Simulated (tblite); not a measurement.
# Run report: CH₉O₂PSi₂, saddle-point search

System: CH₉O₂PSi₂.
Method: GFN2-xTB saddle search (eigenvector following) and harmonic vibrations, gas phase (tblite 0.8.0).

The run did not end well.

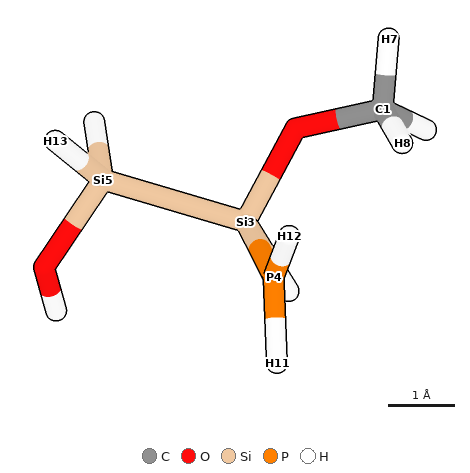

**Figure 1.** The starting structure (stick view, seen at an oblique angle; atoms are numbered from 1 in the order of the input).

## Outcome

- outcome: not converged
- total energy: −568.2786 eV
- point group: C1
- hardware: 1 CPU thread, shared host
- wall time: 16 s
- peak memory: 0.2 GiB

## Diagnosis

The run did not converge. At least one of its steps failed, so the values that rest on that step are not results.

## Input
```
{"job": {"xc": "GFN2-xTB", "basis": "xTB", "kind": "saddle"}, "charge": 0, "multiplicity": 1}
C      2.166962    -0.836044     1.021160
O      1.079368     0.024935     0.880740
Si     0.118589     0.218128    -0.406112
P     -0.512842    -1.793795    -1.089201
Si    -1.514018     1.584478     0.477286
O     -2.431738     2.151459    -0.741756
H      2.366045    -0.970068     2.084482
H      1.947419    -1.804804     0.565107
H      3.050573    -0.413104     0.538859
H      0.868209     0.609690    -1.617799
H     -0.819949    -2.134124    -2.355014
H     -0.703682    -2.926382    -0.386504
H     -2.546001     0.923490     1.273124
H     -0.977649     2.723511     1.238935
H     -2.091286     2.642628    -1.483306
```

The first line tells a small driver script what to run in tblite; the rest is the geometry in Å.

Launch command:
```bash
OMP_NUM_THREADS=1 python <driver script> task.json out
```

## What the program printed
```
step      E/eV     max force
  0    -568.25056   0.3815
  1    -568.24359   0.1127
  2    -568.24313   0.1299
  3    -568.24342   0.1973
  4    -568.24365   0.1369
  5    -568.24171   0.1815
  6    -568.24445   0.1322
  7    -568.24655   0.1410
  8    -568.24715   0.1369
  9    -568.24806   0.2505
 10    -568.24920   0.0619
 11    -568.25071   0.0249
 12    -568.25202   0.1003
 13    -568.25144   0.0230
 14    -568.25240   0.0385
 15    -568.25335   0.0516
 16    -568.25438   0.0412
 17    -568.25565   0.0649
 18    -568.25689   0.0822
 19    -568.25814   0.0839
 20    -568.25941   0.0724
 21    -568.26102   0.0824
 22    -568.26228   0.1263
 23    -568.26385   0.0971
 24    -568.26339   0.2796
 25    -568.26473   0.0731
 26    -568.26577   0.0437
 27    -568.26672   0.0968
 28    -568.26629   0.0259
 29    -568.26695   0.0325
 30    -568.26760   0.0419
 31    -568.26828   0.0320
 32    -568.26913   0.0523
 33    -568.26997   0.0639
 34    -568.27082   0.0586
 35    -568.27183   0.0666
 36    -568.27293   0.0711
 37    -568.27371   0.0911
 38    -568.27421   0.0763
 39    -568.27359   0.2372
 40    -568.27472   0.0627
 41    -568.27512   0.0411
 42    -568.27528   0.0811
 43    -568.27529   0.0280
 44    -568.27540   0.0411
 45    -568.27547   0.0300
 46    -568.27558   0.0707
 47    -568.27555   0.0058
 48    -568.27561   0.0495
 49    -568.27559   0.0077
 50    -568.27562   0.0171
 51    -568.27565   0.0132
 52    -568.27570   0.0202
 53    -568.27576   0.0201
 54    -568.27585   0.0377
 55    -568.27597   0.0071
 56    -568.27621   0.0550
 57    -568.27609   0.0061
 58    -568.27626   0.0268
 59    -568.27616   0.0095
 60    -568.27623   0.0071
 61    -568.27634   0.0079
 62    -568.27646   0.0143
 63    -568.27659   0.0182
 64    -568.27674   0.0212
 65    -568.27691   0.0224
 66    -568.27710   0.0205
 67    -568.27741   0.0314
 68    -568.27775   0.0408
 69    -568.27813   0.0469
 70    -568.27856   0.0500
lowest wavenumbers (cm-1): -693.8 -131.3 38.6 66.5 66.9 106.7
```

## Trajectory as extended XYZ (Å, eV, eV/Å), 12 frames, from step=0 to step=70
```
15
Properties=species:S:1:pos:R:3:forces:R:3 step=0 energy=-568.25056
C     2.1670   -0.8360    1.0212    0.0020   0.0000   0.0000
O     1.0794    0.0249    0.8807    0.0010   0.0080   0.0160
Si    0.1186    0.2181   -0.4061   -0.1100   0.0150   0.0290
P    -0.5128   -1.7938   -1.0892    0.3600  -0.1110  -0.0600
Si   -1.5140    1.5845    0.4773   -0.0050   0.0040  -0.0020
O    -2.4317    2.1515   -0.7418   -0.0030   0.0170   0.0110
H     2.3660   -0.9701    2.0845   -0.0130   0.0020   0.0130
H     1.9474   -1.8048    0.5651   -0.0110  -0.0070  -0.0090
H     3.0506   -0.4131    0.5389    0.0070   0.0060  -0.0090
H     0.8682    0.6097   -1.6178    0.0060   0.0110  -0.0240
H    -0.8199   -2.1341   -2.3550   -0.1140   0.0300   0.0070
H    -0.7037   -2.9264   -0.3865   -0.1290   0.0140   0.0280
H    -2.5460    0.9235    1.2731    0.0040   0.0080   0.0030
H    -0.9776    2.7235    1.2389    0.0090   0.0020  -0.0050
H    -2.0913    2.6426   -1.4833   -0.0040   0.0020   0.0030
15
Properties=species:S:1:pos:R:3:forces:R:3 step=6 energy=-568.24445
C     2.1466   -0.8297    1.0145    0.0390  -0.0250   0.0080
O     1.0741    0.0464    0.8501    0.0100  -0.0010   0.0050
Si    0.0992    0.2104   -0.4322   -0.0060  -0.0090  -0.0040
P    -0.5263   -1.8088   -1.1037   -0.0240  -0.0610  -0.0800
Si   -1.4953    1.5994    0.4881   -0.0090   0.0040   0.0000
O    -2.4686    2.1726   -0.6831    0.0140   0.0070  -0.0090
H     2.2575   -1.0433    2.0807    0.0000   0.0140  -0.0830
H     1.9604   -1.7632    0.4703    0.0200   0.0600   0.0450
H     3.0671   -0.3739    0.6359   -0.0640  -0.0450   0.0270
H     0.8168    0.5888   -1.6687    0.0000   0.0000   0.0030
H    -0.5729   -2.2460   -2.3828    0.0130   0.0260   0.1290
H    -0.8137   -2.9012   -0.3645    0.0100   0.0450  -0.0520
H    -2.4920    0.9708    1.3526    0.0090   0.0070  -0.0070
H    -0.8910    2.7390    1.1983   -0.0050  -0.0060  -0.0050
H    -2.1621    2.6387   -1.4556   -0.0080  -0.0140   0.0220
15
Properties=species:S:1:pos:R:3:forces:R:3 step=12 energy=-568.25202
C     2.1479   -0.8415    1.0269    0.0000   0.0010  -0.0010
O     1.0896    0.0525    0.8645    0.0030   0.0000   0.0000
Si    0.1173    0.2275   -0.4201    0.0000  -0.0050  -0.0020
P    -0.5214   -1.7617   -1.1580   -0.0290  -0.0860  -0.0230
Si   -1.4762    1.6098    0.5061   -0.0010   0.0010  -0.0010
O    -2.5235    2.0970   -0.6377    0.0020  -0.0010   0.0010
H     2.2957   -1.0110    2.0939    0.0010   0.0000  -0.0030
H     1.9172   -1.7906    0.5328    0.0000   0.0020   0.0010
H     3.0621   -0.4304    0.5932   -0.0020  -0.0010   0.0000
H     0.8477    0.5985   -1.6502    0.0020   0.0030   0.0020
H    -0.3378   -2.2667   -2.3976   -0.0070   0.0180   0.0870
H    -1.0757   -2.7813   -0.4656    0.0300   0.0720  -0.0630
H    -2.4077    1.0023    1.4533    0.0020   0.0010   0.0000
H    -0.8646    2.7982    1.1223   -0.0020  -0.0010  -0.0010
H    -2.2706    2.4976   -1.4639   -0.0020  -0.0040   0.0030
15
Properties=species:S:1:pos:R:3:forces:R:3 step=19 energy=-568.25814
C     2.1546   -0.8541    1.0333   -0.0010   0.0010  -0.0010
O     1.1051    0.0516    0.8790    0.0020   0.0000   0.0000
Si    0.1416    0.2471   -0.4105    0.0010  -0.0040  -0.0020
P    -0.5221   -1.7140   -1.1954   -0.0330  -0.0590   0.0130
Si   -1.4609    1.6161    0.5146   -0.0110   0.0080  -0.0060
O    -2.5676    2.0190   -0.6050    0.0170   0.0060  -0.0130
H     2.3030   -1.0328    2.0986    0.0010   0.0010   0.0000
H     1.9122   -1.7972    0.5330    0.0000   0.0000   0.0010
H     3.0722   -0.4501    0.6002    0.0000   0.0000  -0.0010
H     0.8980    0.6225   -1.6227    0.0000   0.0020   0.0020
H    -0.2035   -2.3053   -2.3651   -0.0060   0.0060   0.0340
H    -1.2824   -2.6343   -0.5636    0.0370   0.0580  -0.0480
H    -2.3330    1.0281    1.5285    0.0050   0.0040  -0.0050
H    -0.8562    2.8477    1.0473   -0.0050  -0.0070  -0.0030
H    -2.3611    2.3557   -1.4723   -0.0070  -0.0150   0.0300
15
Properties=species:S:1:pos:R:3:forces:R:3 step=25 energy=-568.26473
C     2.1648   -0.8795    1.0467    0.0000   0.0000  -0.0010
O     1.1264    0.0412    0.9074   -0.0020   0.0000  -0.0030
Si    0.1853    0.2801   -0.3922    0.0020   0.0010  -0.0010
P    -0.5206   -1.6358   -1.2452    0.0120   0.0020   0.0290
Si   -1.4431    1.6234    0.5200   -0.0180   0.0130  -0.0070
O    -2.6218    1.8905   -0.5649    0.0270   0.0150  -0.0450
H     2.3298   -1.0565    2.1097    0.0000   0.0000  -0.0010
H     1.8983   -1.8205    0.5546    0.0010   0.0010   0.0000
H     3.0809   -0.4927    0.5949   -0.0010   0.0010   0.0000
H     0.9878    0.6773   -1.5664   -0.0030  -0.0010   0.0010
H    -0.1114   -2.3424   -2.3148    0.0110  -0.0130  -0.0250
H    -1.4993   -2.3978   -0.7201   -0.0180   0.0100  -0.0030
H    -2.2310    1.0721    1.6197    0.0060   0.0050  -0.0080
H    -0.8703    2.9158    0.9286   -0.0070  -0.0110  -0.0040
H    -2.4758    2.1247   -1.4779   -0.0100  -0.0220   0.0690
15
Properties=species:S:1:pos:R:3:forces:R:3 step=31 energy=-568.26828
C     2.1719   -0.8888    1.0485    0.0000   0.0000   0.0000
O     1.1358    0.0355    0.9188    0.0010   0.0000   0.0000
Si    0.2035    0.2923   -0.3839    0.0010  -0.0010   0.0000
P    -0.5201   -1.6024   -1.2665   -0.0180  -0.0170   0.0030
Si   -1.4362    1.6248    0.5221   -0.0040   0.0020  -0.0020
O    -2.6453    1.8306   -0.5408    0.0050   0.0000  -0.0070
H     2.3341   -1.0803    2.1094    0.0010   0.0000   0.0000
H     1.9048   -1.8229    0.5436    0.0000   0.0000   0.0000
H     3.0898   -0.4980    0.6038    0.0000   0.0000  -0.0010
H     1.0269    0.7063   -1.5374    0.0010   0.0010   0.0020
H    -0.0579   -2.3960   -2.2522   -0.0050   0.0030   0.0120
H    -1.6187   -2.2500   -0.8274    0.0200   0.0200  -0.0150
H    -2.1836    1.0986    1.6609    0.0010   0.0010  -0.0020
H    -0.8780    2.9402    0.8699   -0.0030  -0.0030  -0.0010
H    -2.5269    2.0102   -1.4689   -0.0020  -0.0060   0.0120
15
Properties=species:S:1:pos:R:3:forces:R:3 step=38 energy=-568.27421
C     2.1880   -0.9366    1.0696    0.0000   0.0000  -0.0010
O     1.1641    0.0047    0.9690   -0.0060   0.0020  -0.0080
Si    0.2735    0.3432   -0.3438    0.0030  -0.0020  -0.0010
P    -0.5245   -1.4719   -1.3230    0.0150   0.0140   0.0170
Si   -1.4184    1.6386    0.5166   -0.0600   0.0290  -0.0250
O    -2.7006    1.6038   -0.4809    0.0650   0.0100  -0.0090
H     2.3684   -1.1400    2.1252   -0.0010   0.0000   0.0000
H     1.8970   -1.8618    0.5623    0.0000   0.0010   0.0000
H     3.1032   -0.5569    0.6096    0.0000   0.0010   0.0000
H     1.1597    0.8020   -1.4319   -0.0030  -0.0030   0.0030
H    -0.0792   -2.4106   -2.1775    0.0130  -0.0150  -0.0160
H    -1.7923   -1.8556   -1.0775   -0.0230   0.0040   0.0010
H    -2.0427    1.2137    1.7678    0.0110   0.0130  -0.0330
H    -0.9507    3.0287    0.6482   -0.0200  -0.0460  -0.0040
H    -2.6455    1.5987   -1.4335    0.0030  -0.0060   0.0760
15
Properties=species:S:1:pos:R:3:forces:R:3 step=44 energy=-568.27540
C     2.1887   -0.9483    1.0724    0.0000   0.0000   0.0000
O     1.1666   -0.0043    0.9807   -0.0010   0.0000  -0.0010
Si    0.2872    0.3561   -0.3329    0.0000   0.0000   0.0000
P    -0.5265   -1.4386   -1.3366   -0.0050  -0.0010   0.0010
Si   -1.4141    1.6468    0.5150   -0.0070   0.0030  -0.0030
O    -2.7080    1.5566   -0.4597    0.0080  -0.0010  -0.0330
H     2.3681   -1.1625    2.1261    0.0000   0.0000   0.0000
H     1.8966   -1.8681    0.5560    0.0000   0.0000   0.0000
H     3.1048   -0.5658    0.6167    0.0000   0.0000   0.0000
H     1.1882    0.8257   -1.4040    0.0000   0.0000   0.0010
H    -0.0863   -2.4154   -2.1518   -0.0010   0.0000   0.0000
H    -1.8254   -1.7511   -1.1534    0.0070   0.0020  -0.0020
H    -2.0058    1.2583    1.7919    0.0020   0.0020  -0.0040
H    -0.9706    3.0463    0.5876   -0.0030  -0.0060   0.0000
H    -2.6634    1.4645   -1.4079   -0.0010   0.0020   0.0410
15
Properties=species:S:1:pos:R:3:forces:R:3 step=50 energy=-568.27562
C     2.1834   -0.9556    1.0787    0.0000   0.0000   0.0000
O     1.1649   -0.0076    0.9861    0.0000   0.0000   0.0000
Si    0.2946    0.3657   -0.3296    0.0000   0.0000   0.0000
P    -0.5288   -1.4171   -1.3485    0.0000   0.0000   0.0000
Si   -1.4088    1.6576    0.5125    0.0000   0.0000   0.0000
O    -2.7085    1.5390   -0.4506    0.0010  -0.0020  -0.0160
H     2.3559   -1.1759    2.1323    0.0000   0.0000   0.0000
H     1.8912   -1.8716    0.5558    0.0000   0.0000   0.0000
H     3.1034   -0.5737    0.6304    0.0000   0.0000   0.0000
H     1.2016    0.8308   -1.3965    0.0000   0.0000   0.0000
H    -0.0998   -2.3779   -2.1882    0.0000   0.0000  -0.0010
H    -1.8231   -1.7386   -1.1503    0.0000   0.0000   0.0000
H    -1.9789    1.2909    1.8056    0.0000   0.0000   0.0000
H    -0.9780    3.0617    0.5506    0.0000   0.0000   0.0000
H    -2.6690    1.3723   -1.3884   -0.0010   0.0010   0.0170
15
Properties=species:S:1:pos:R:3:forces:R:3 step=57 energy=-568.27609
C     2.1769   -0.9608    1.0853    0.0000   0.0000   0.0000
O     1.1631   -0.0076    0.9896    0.0000   0.0000   0.0000
Si    0.3018    0.3781   -0.3279    0.0000   0.0000   0.0000
P    -0.5354   -1.3933   -1.3589   -0.0010  -0.0020  -0.0010
Si   -1.4034    1.6703    0.5102   -0.0020   0.0010  -0.0010
O    -2.6979    1.5434   -0.4591    0.0020   0.0050   0.0020
H     2.3407   -1.1861    2.1392    0.0000   0.0000   0.0000
H     1.8843   -1.8731    0.5565    0.0000   0.0000   0.0000
H     3.1018   -0.5811    0.6452    0.0000   0.0000   0.0000
H     1.2126    0.8323   -1.3949    0.0000   0.0000   0.0000
H    -0.1251   -2.3267   -2.2384   -0.0020   0.0030   0.0010
H    -1.8180   -1.7394   -1.1260    0.0030   0.0000   0.0000
H    -1.9557    1.3125    1.8147    0.0000   0.0000  -0.0010
H    -0.9849    3.0776    0.5310   -0.0010  -0.0010   0.0000
H    -2.6608    1.2540   -1.3665    0.0010  -0.0060   0.0000
15
Properties=species:S:1:pos:R:3:forces:R:3 step=63 energy=-568.27659
C     2.1734   -0.9624    1.0868    0.0000   0.0000   0.0000
O     1.1612   -0.0074    0.9901    0.0000   0.0000   0.0000
Si    0.3031    0.3826   -0.3280    0.0000   0.0010   0.0000
P    -0.5366   -1.3867   -1.3624   -0.0010   0.0010   0.0000
Si   -1.4014    1.6763    0.5094    0.0000   0.0010   0.0000
O    -2.6920    1.5566   -0.4659    0.0030   0.0000  -0.0180
H     2.3338   -1.1902    2.1406   -0.0010   0.0000   0.0000
H     1.8809   -1.8731    0.5551   -0.0010   0.0000   0.0000
H     3.1001   -0.5831    0.6503    0.0000   0.0000   0.0000
H     1.2157    0.8331   -1.3946    0.0000   0.0000   0.0000
H    -0.1290   -2.3118   -2.2516   -0.0020   0.0020  -0.0010
H    -1.8156   -1.7417   -1.1230    0.0000   0.0000   0.0010
H    -1.9459    1.3193    1.8180    0.0000  -0.0010   0.0000
H    -0.9858    3.0838    0.5270    0.0000   0.0000   0.0020
H    -2.6619    1.2049   -1.3518    0.0010  -0.0040   0.0160
15
Properties=species:S:1:pos:R:3:forces:R:3 step=70 energy=-568.27856
C     2.1672   -0.9668    1.0911   -0.0010   0.0000   0.0000
O     1.1590   -0.0074    0.9922    0.0000   0.0010  -0.0010
Si    0.3089    0.3925   -0.3278    0.0000   0.0020  -0.0010
P    -0.5393   -1.3700   -1.3705   -0.0010   0.0010   0.0000
Si   -1.3968    1.6871    0.5058    0.0000   0.0020   0.0000
O    -2.6787    1.5722   -0.4816    0.0080  -0.0060  -0.0490
H     2.3205   -1.1992    2.1450   -0.0010   0.0000   0.0000
H     1.8744   -1.8743    0.5543   -0.0010   0.0010   0.0000
H     3.0979   -0.5893    0.6616    0.0000   0.0000   0.0000
H     1.2260    0.8347   -1.3930    0.0000   0.0000  -0.0010
H    -0.1421   -2.2779   -2.2818   -0.0030   0.0030  -0.0010
H    -1.8108   -1.7413   -1.1143    0.0000  -0.0010   0.0030
H    -1.9247    1.3330    1.8236    0.0000  -0.0050  -0.0010
H    -0.9942    3.0971    0.5118   -0.0010   0.0010   0.0070
H    -2.6673    1.1096   -1.3163    0.0000   0.0010   0.0450
```

Hardware used: one thread of Intel Xeon 6975P-C. The machine was shared with other jobs.
